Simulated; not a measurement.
# Where the states of free surface of ionic liquid Pyr13+ Cl- at 300 K lie

Free surface of ionic liquid Pyr13+ Cl- at 300 K. The cell, 168 atoms, is a snapshot of molecular dynamics with a classical force field. Calculated with the PBEsol functional (a plane-wave cutoff of 420 eV and the Γ point alone). The curves show what each element contributes.

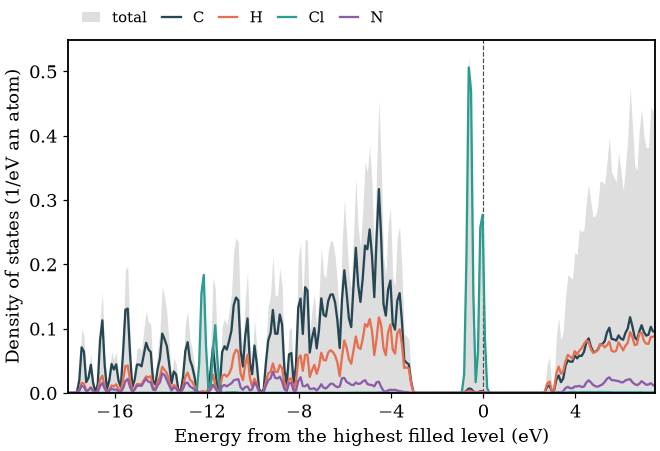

Filled and empty levels are 2.8 eV apart. Only the Γ point was run; other k-points may narrow this a little. The uppermost 1.5 eV of filled states are almost all Cl p. In the first eV above the gap, H s has the largest share (about 35 %). Above the gap the curves fall short of the total, since atomic orbitals describe the empty states only in part. Gaps from PBEsol are as a rule too small. This cell is one sample of the disorder; single levels at the edges of the gap, and with them its width, differ from sample to sample.

Cost of the run (SCF and DOS, PBEsol, H18C8NCl, 168 atoms, k-mesh 1×1×1, cutoff 420 eV): 46 s of wall time on 4 threads of Arm Neoverse V1, shared host.
